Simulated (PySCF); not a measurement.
**C7H9B: runs on many settings**

Which settings matter for C7H9B (`C#CC(=C=C)B(C)C`)?

The runs use PySCF 2.14.0, with density-fitted response routines of our own; the level of theory stands in each step. All values are computed, except where a source is named. Atoms count from 0, in the outputs and in this text.

## 1. Starting geometry

17 atoms, charge 0, multiplicity 1; geometry from: GFN2-xTB.

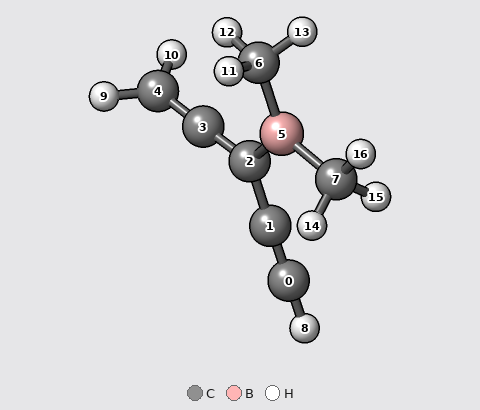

The starting geometry (carbon grey, boron pink, hydrogen white), atoms numbered.

## 2. Excited states and response: OLYP/def2-SVP in methanol

The job: settings as JSON, then the geometry in Å.

```
{"job": {"kind": "uv", "xc": "OLYP", "basis": "def2-SVP", "solvent": "methanol", "nstates": 6, "ntriplets": 2, "tda": true, "scf": {"conv": 1e-11}, "grid": 4}, "charge": 0, "multiplicity": 1}
C      1.084694     2.923597     0.234041
C      0.890885     1.750231     0.073566
C      0.629303     0.363202    -0.104901
C      1.627662    -0.412773    -0.473117
C      2.579943    -1.206139    -0.832293
B     -0.807345    -0.194418     0.138096
C     -1.109805    -1.731974    -0.034626
C     -1.934924     0.807946     0.595016
H      1.257261     3.949260     0.369548
H      3.209851    -1.703435    -0.111316
H      2.796685    -1.404107    -1.870420
H     -1.292329    -2.177411     0.943865
H     -0.305840    -2.297196    -0.500268
H     -2.018720    -1.900103    -0.610212
H     -1.714121     1.184878     1.594365
H     -1.969735     1.689141    -0.044497
H     -2.930464     0.371331     0.623243
```

Level: TDA OLYP/def2-SVP, vertical, IEF-PCM methanol (non-equilibrium linear response), core orbitals frozen in the response.

Run with:

```
$ OMP_NUM_THREADS=1 python probes_run.py task.json out
```

This one command runs all jobs of the session in turn.

Output:

```text
final grid: 369736 points
cycle   1  E = -296.4420618531  dE =  6.983e-01  |g| = 6.651e-01  |ddm| = 4.719e+00
cycle   2  E = -296.3438098905  dE =  9.825e-02  |g| = 8.804e-01  |ddm| = 1.896e+00
cycle   3  E = -296.5561900325  dE = -2.124e-01  |g| = 2.165e-01  |ddm| = 1.184e+00
cycle   4  E = -296.5696862384  dE = -1.350e-02  |g| = 6.038e-02  |ddm| = 2.846e-01
cycle   5  E = -296.5705183073  dE = -8.321e-04  |g| = 2.596e-02  |ddm| = 7.001e-02
cycle   6  E = -296.5706473522  dE = -1.290e-04  |g| = 1.391e-02  |ddm| = 3.217e-02
cycle   7  E = -296.5706986259  dE = -5.127e-05  |g| = 2.357e-03  |ddm| = 1.406e-02
cycle   8  E = -296.5706999601  dE = -1.334e-06  |g| = 6.935e-04  |ddm| = 2.780e-03
cycle   9  E = -296.5707000873  dE = -1.272e-07  |g| = 3.031e-04  |ddm| = 1.078e-03
cycle  10  E = -296.5707001127  dE = -2.536e-08  |g| = 8.032e-05  |ddm| = 3.572e-04
cycle  11  E = -296.5707001143  dE = -1.647e-09  |g| = 1.688e-05  |ddm| = 9.132e-05
cycle  12  E = -296.5707001144  dE = -7.697e-11  |g| = 2.413e-06  |ddm| = 2.330e-05
cycle  13  E = -296.5707001144  dE =  1.251e-12  |g| = 1.805e-06  |ddm| = 4.655e-06
converged SCF energy = -296.5707001144

Static polarisability (au): isotropic 120.831, principal 67.194 116.253 179.044

Singlet excitations
state   eV       nm        f      main configurations
  1   4.3226    286.8   0.00003   H-1->L 0.93
  2   4.4510    278.6   0.00343   H-2->L 0.91
  3   4.5206    274.3   0.15866   H->L 0.81
  4   5.0790    244.1   0.00016   H-3->L 1.00
  5   5.4762    226.4   0.00056   H->L+1 0.99
  6   5.9404    208.7   0.03088   H-1->L+1 0.52, H->L+2 0.30, H-2->L+1 0.09

Triplet excitations (Tamm-Dancoff, eV): 3.2432 4.0877
```

It took 35 s on 1 thread of Arm Neoverse V1, shared host; peak memory 0.74 GiB.

Frontier orbitals and where they lie:

| orbital | eV | atoms |
| --- | --- | --- |
| HOMO−3 | -7.17 | B5 28 %, C7 28 %, C6 26 % |
| HOMO−2 | -6.53 | C4 41 %, C3 26 %, C0 12 % |
| HOMO−1 | -6.40 | C0 36 %, C1 26 %, B5 10 % |
| HOMO | -5.87 | C0 36 %, C3 20 %, C1 17 % |
| LUMO | -2.15 | C3 35 %, B5 30 %, C2 10 % |
| LUMO+1 | -0.46 | C4 36 %, C3 36 %, C1 7 % |
| LUMO+2 | -0.26 | B5 34 %, C0 23 %, C1 17 % |

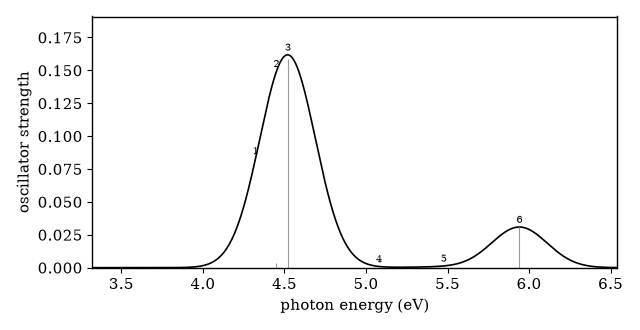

Absorption spectrum from the 6 singlet states computed; above the last one it falls off for lack of states. Lines are broadened to a width of 0.40 eV (Gaussian).

Further results of this job:

| property | computed |
| --- | --- |
| dipole moment (D) | 1.33 |
| polarisability (Å³) | 17.91 |
| HOMO–LUMO gap (eV) | 3.72 |
| −ε(HOMO) (eV) | 5.87 |

## 3. Shielding tensors: wB97X/def2-SVPD

The job, as its differences from that of step 2:

```diff
@@ -1,2 +1,2 @@
-{"job": {"kind": "uv", "xc": "OLYP", "basis": "def2-SVP", "solvent": "methanol", "nstates": 6, "ntriplets": 2, "tda": true, "scf": {"conv": 1e-11}, "grid": 4}, "charge": 0, "multiplicity": 1}
+{"job": {"kind": "nmr", "xc": "wB97X", "basis": "def2-SVPD", "pop": true, "gauge": [0, 0, 50], "scf": {"max_cycle": 85}}, "charge": 0, "multiplicity": 1}
 C      1.084694     2.923597     0.234041
```

With the program's defaults for keys left out, this is: common gauge origin wB97X/def2-SVPD NMR shielding, non-relativistic, gas phase.

Output:

```text
final grid: 138016 points
cycle   1  E = -296.5642292819  dE =  1.303e+00  |g| = 3.701e-01  |ddm| = 1.275e+01
cycle   2  E = -296.5983166439  dE = -3.409e-02  |g| = 2.135e-01  |ddm| = 2.006e+00
cycle   3  E = -296.6090752885  dE = -1.076e-02  |g| = 6.617e-02  |ddm| = 9.087e-01
cycle   4  E = -296.6101837516  dE = -1.108e-03  |g| = 3.494e-02  |ddm| = 3.293e-01
cycle   5  E = -296.6105010460  dE = -3.173e-04  |g| = 7.376e-03  |ddm| = 1.460e-01
cycle   6  E = -296.6105179556  dE = -1.691e-05  |g| = 3.128e-03  |ddm| = 3.945e-02
cycle   7  E = -296.6105222774  dE = -4.322e-06  |g| = 1.181e-03  |ddm| = 1.409e-02
cycle   8  E = -296.6105229146  dE = -6.372e-07  |g| = 2.909e-04  |ddm| = 7.094e-03
cycle   9  E = -296.6105229801  dE = -6.551e-08  |g| = 9.389e-05  |ddm| = 2.399e-03
cycle  10  E = -296.6105229857  dE = -5.600e-09  |g| = 2.963e-05  |ddm| = 6.594e-04
cycle  11  E = -296.6105229864  dE = -6.236e-10  |g| = 1.323e-05  |ddm| = 1.931e-04
converged SCF energy = -296.6105229864

GIAO shielding tensors (ppm)
atom      isotropic    diamagn.    paramagn.     s11        s22        s33       span
  0 C      219.080     579.066    -359.985   -374.426    210.587    821.080   1195.507
  1 C      168.850     439.171    -270.321     88.793    115.923    301.834    213.041
  2 C      230.193     548.699    -318.507    -17.895    218.973    489.500    507.395
  3 C      -62.305     111.300    -173.605   -210.557    -53.896     77.537    288.094
  4 C     -108.402    -431.306     322.904   -708.186   -173.320    556.300   1264.486
  5 B      132.824     501.008    -368.183   -154.286    144.490    408.268    562.554
  6 C      169.357     253.455     -84.099   -150.128    136.952    521.246    671.374
  7 C      331.886     863.468    -531.582    -41.833    387.857    649.634    691.467
  8 H      121.580     337.413    -215.833   -731.994    165.211    931.524   1663.518
  9 H      453.439    1751.651   -1298.211   -422.305    588.099   1194.524   1616.829
 10 H     -871.552   -3389.163    2517.612  -1510.482  -1240.179    136.006   1646.488
 11 H      716.509    2873.019   -2156.510   -139.243   1062.773   1225.996   1365.240
 12 H     -301.915   -1311.825    1009.910   -850.938   -508.087    453.279   1304.217
 13 H     -406.154   -1797.583    1391.428  -1014.197   -625.977    421.711   1435.908
 14 H      867.949    3445.009   -2577.061     -5.066   1259.780   1349.132   1354.197
 15 H     -344.271   -1566.316    1222.045   -903.677   -553.888    424.753   1328.430
 16 H      114.854     354.214    -239.359   -609.912    146.854    807.621   1417.533
```

Run time: 37 s. Hardware: 1 thread of Arm Neoverse V1, shared host; peak memory 1.1 GiB.

A normal end doesn't make this result sound: a common gauge origin replaces GIAOs, so the shieldings depend on where the origin lies.

## 4. Nuclear shieldings: PBE/pcSseg-0

The job, as its differences from that of step 3:

```diff
@@ -1,2 +1,2 @@
-{"job": {"kind": "nmr", "xc": "wB97X", "basis": "def2-SVPD", "pop": true, "gauge": [0, 0, 50], "scf": {"max_cycle": 85}}, "charge": 0, "multiplicity": 1}
+{"job": {"kind": "nmr", "xc": "PBE", "basis": "pcSseg-0", "pop": true, "scf": {"guess": "atom"}}, "charge": 0, "multiplicity": 1}
 C      1.084694     2.923597     0.234041
```

Method: GIAO PBE/pcSseg-0 NMR shielding, non-relativistic, gas phase.

Output:

```text
final grid: 138016 points
cycle   1  E = -295.3128321057  dE =  1.891e+00  |g| = 1.472e+00  |ddm| = 4.940e+00
cycle   2  E = -294.9845018931  dE =  3.283e-01  |g| = 1.718e+00  |ddm| = 3.663e+00
cycle   3  E = -295.8187237179  dE = -8.342e-01  |g| = 4.313e-01  |ddm| = 2.545e+00
cycle   4  E = -295.8694111323  dE = -5.069e-02  |g| = 1.659e-01  |ddm| = 6.393e-01
cycle   5  E = -295.8740650912  dE = -4.654e-03  |g| = 9.411e-02  |ddm| = 2.169e-01
cycle   6  E = -295.8760251886  dE = -1.960e-03  |g| = 4.326e-02  |ddm| = 1.319e-01
cycle   7  E = -295.8765413217  dE = -5.161e-04  |g| = 5.615e-03  |ddm| = 4.469e-02
cycle   8  E = -295.8765483170  dE = -6.995e-06  |g| = 2.377e-03  |ddm| = 7.804e-03
cycle   9  E = -295.8765498089  dE = -1.492e-06  |g| = 9.392e-04  |ddm| = 3.637e-03
cycle  10  E = -295.8765500707  dE = -2.618e-07  |g| = 2.350e-04  |ddm| = 1.276e-03
cycle  11  E = -295.8765500858  dE = -1.512e-08  |g| = 3.793e-05  |ddm| = 3.033e-04
cycle  12  E = -295.8765500863  dE = -4.842e-10  |g| = 2.213e-05  |ddm| = 1.032e-04
converged SCF energy = -295.8765500863

GIAO shielding tensors (ppm)
atom      isotropic    diamagn.    paramagn.     s11        s22        s33       span
  0 C       98.579     268.821    -170.242     44.706     47.071    203.959    159.253
  1 C      106.891     275.123    -168.232     13.059     18.527    289.085    276.025
  2 C       93.551     260.103    -166.552     25.583     96.063    159.007    133.424
  3 C      -46.756     278.194    -324.951    -73.741    -58.357     -8.172     65.569
  4 C      115.355     257.320    -141.965     28.717    145.805    171.544    142.828
  5 B       20.662     174.467    -153.805    -50.834    -10.881    123.702    174.536
  6 C      174.895     258.816     -83.921    153.308    182.686    188.692     35.384
  7 C      172.924     258.969     -86.045    152.624    181.583    184.565     31.941
  8 H       30.357      30.835      -0.478     26.662     27.289     37.121     10.459
  9 H       28.150      28.607      -0.457     26.198     26.583     31.671      5.473
 10 H       28.111      28.511      -0.401     26.119     26.570     31.644      5.525
 11 H       32.164      31.277       0.888     28.737     30.244     37.512      8.775
 12 H       31.747      33.647      -1.900     27.046     32.033     36.161      9.116
 13 H       31.981      31.327       0.653     28.153     30.805     36.985      8.833
 14 H       31.937      31.821       0.116     27.831     31.145     36.837      9.005
 15 H       31.601      32.308      -0.707     27.072     31.903     35.828      8.755
 16 H       31.862      31.535       0.327     28.265     31.191     36.130      7.865
```

It took 14 s on 1 thread of Arm Neoverse V1, shared host; peak memory 0.49 GiB.

Shifts follow as δ = σ(reference) − σ, with reference shieldings (ppm) from runs at the same level and on the same kind of geometry: ¹H TMS 33.13, ¹³C TMS 191.1. The references are single molecules in the gas phase. Atoms listed in one row are averaged.

| atoms | environment | σ (ppm) | δ (ppm) |
| --- | --- | --- | --- |
| C3 | central carbon of an allene | -46.8 | 237.8 |
| C2 | terminal carbon of a cumulated C=C=C unit | 93.6 | 97.5 |
| C0 | terminal alkyne carbon | 98.6 | 92.5 |
| C1 | alkyne carbon | 106.9 | 84.2 |
| C4 | terminal carbon of a cumulated C=C=C unit | 115.4 | 75.7 |
| C6, C7 | methyl carbon bonded to B | 173.9 | 17.2 |
| H9, H10 | hydrogen on a terminal carbon of a cumulated C=C=C unit | 28.13 | 5.00 |
| H8 | hydrogen on a terminal alkyne carbon | 30.36 | 2.77 |
| H11, H12, H13, H14, H15, H16 | hydrogen on a methyl carbon bonded to B | 31.88 | 1.25 |
| B5 | boron bonded to 3 C | 20.7 | – |

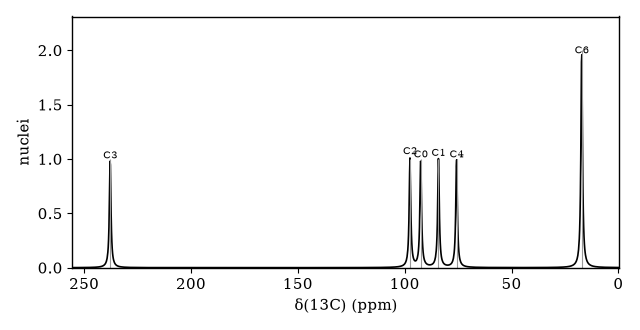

¹³C lines at the computed shifts, without couplings. Lines are broadened to a width of 0.88 ppm (Lorentzian).

Charges from the same density, by scheme (e):

| atoms | Mulliken | IAO | Hirshfeld | ESP fit |
| --- | --- | --- | --- | --- |
| C0 | -0.31 | -0.23 | -0.11 | -0.47 |
| C1 | 0.00 | -0.01 | -0.04 | 0.16 |
| C2 | -0.39 | -0.17 | -0.06 | -0.45 |
| C3 | 0.00 | 0.12 | 0.05 | 0.34 |
| C4 | -0.38 | -0.36 | -0.09 | -0.63 |
| B5 | 0.97 | 0.29 | 0.17 | 0.77 |
| C6, C7 | -0.96 | -0.57 | -0.17 | -0.79 |

Hirshfeld charges:

C0 -0.11; C1 -0.04; C2 -0.06; C3 0.05; C4 -0.09; B5 0.17; C6 -0.17; C7 -0.17; H8 0.09; H9 0.06; H10 0.06; H11 0.04; H12 0.02; H13 0.04; H14 0.04; H15 0.04; H16 0.03

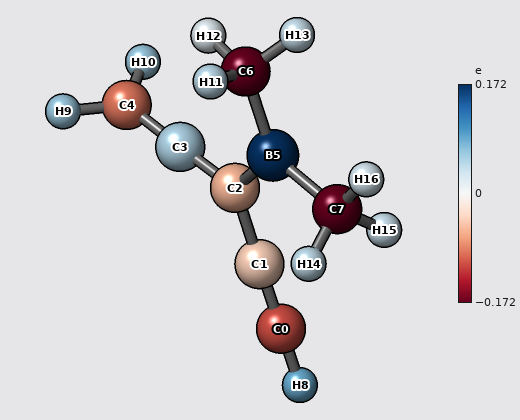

Hirshfeld charges, as colours on the atoms.

Mayer bond orders: C0–C1 2.95, C1–C2 1.05, C2–C3 1.76, C3–C4 2.02, C2–B5 0.82, B5–C6 0.94, B5–C7 0.94.

## 5. NMR shieldings: KT3/ANO-RCC-VDZP

The job, as its differences from that of step 4:

```diff
@@ -1,2 +1,2 @@
-{"job": {"kind": "nmr", "xc": "PBE", "basis": "pcSseg-0", "pop": true, "scf": {"guess": "atom"}}, "charge": 0, "multiplicity": 1}
+{"job": {"kind": "nmr", "xc": "KT3", "basis": "ANO-RCC-VDZP", "pop": false}, "charge": 0, "multiplicity": 1}
 C      1.084694     2.923597     0.234041
```

With the program's defaults for keys left out, this is: GIAO KT3/ANO-RCC-VDZP NMR shielding, non-relativistic, gas phase.

Output:

```text
coarse grid: 14272 points
cycle   1  E = -301.8721514335  dE =  8.079e-01  |g| = 6.994e-01  |ddm| = 5.836e+00
cycle   2  E = -301.7512770933  dE =  1.209e-01  |g| = 9.361e-01  |ddm| = 1.970e+00
cycle   3  E = -301.9921740403  dE = -2.409e-01  |g| = 2.609e-01  |ddm| = 1.457e+00
cycle   4  E = -302.0136637267  dE = -2.149e-02  |g| = 5.245e-02  |ddm| = 3.699e-01
cycle   5  E = -302.0142665616  dE = -6.028e-04  |g| = 2.523e-02  |ddm| = 7.211e-02
cycle   6  E = -302.0143759469  dE = -1.094e-04  |g| = 1.510e-02  |ddm| = 3.612e-02
cycle   7  E = -302.0144358007  dE = -5.985e-05  |g| = 3.253e-03  |ddm| = 1.711e-02
cycle   8  E = -302.0144385115  dE = -2.711e-06  |g| = 8.424e-04  |ddm| = 3.585e-03
final grid: 138016 points
cycle   9  E = -301.9812946831  dE = -1.347e-04  |g| = 5.257e-03  |ddm| = 1.320e-01
cycle  10  E = -301.9812849301  dE =  9.753e-06  |g| = 7.544e-03  |ddm| = 1.445e-02
cycle  11  E = -301.9813011508  dE = -1.622e-05  |g| = 2.627e-03  |ddm| = 1.070e-02
cycle  12  E = -301.9813029846  dE = -1.834e-06  |g| = 6.806e-04  |ddm| = 2.936e-03
cycle  13  E = -301.9813030741  dE = -8.951e-08  |g| = 3.911e-04  |ddm| = 1.069e-03
cycle  14  E = -301.9813031173  dE = -4.320e-08  |g| = 5.409e-05  |ddm| = 4.213e-04
cycle  15  E = -301.9813031180  dE = -7.163e-10  |g| = 1.911e-05  |ddm| = 7.362e-05
converged SCF energy = -301.9813031180

GIAO shielding tensors (ppm)
atom      isotropic    diamagn.    paramagn.     s11        s22        s33       span
  0 C      116.601     264.210    -147.609     70.781     72.024    206.998    136.217
  1 C      119.467     252.803    -133.336     31.459     39.038    287.905    256.446
  2 C      103.895     263.687    -159.791     45.381    106.794    159.512    114.131
  3 C      -27.995     247.551    -275.546    -50.654    -37.410      4.081     54.735
  4 C      127.232     255.658    -128.426     54.065    150.937    176.694    122.629
  5 B       33.733     197.994    -164.260    -27.864      8.014    121.051    148.915
  6 C      179.249     240.685     -61.436    161.938    185.806    190.003     28.065
  7 C      176.998     240.135     -63.138    162.135    183.185    185.674     23.539
  8 H       28.766      36.156      -7.390     24.536     25.185     36.575     12.040
  9 H       26.825      32.571      -5.746     24.755     25.499     30.222      5.468
 10 H       26.785      32.442      -5.657     24.672     25.493     30.189      5.516
 11 H       31.277      30.295       0.982     27.820     29.462     36.548      8.728
 12 H       30.637      31.890      -1.253     25.893     30.510     35.509      9.616
 13 H       31.085      30.245       0.839     27.194     29.919     36.141      8.946
 14 H       31.042      30.486       0.556     26.896     30.286     35.946      9.050
 15 H       30.633      30.732      -0.099     26.100     30.748     35.050      8.949
 16 H       30.897      30.152       0.745     27.085     30.218     35.387      8.301
```

It took 1.8 min on 1 thread of Arm Neoverse V1, shared host; peak memory 0.65 GiB.

Key values: δ C3 216.0, C2 84.1, C0 71.4, C1 68.5, H9 5.05, H8 3.09 ppm (means over like atoms).

(Part 1 of 2 ends here.)
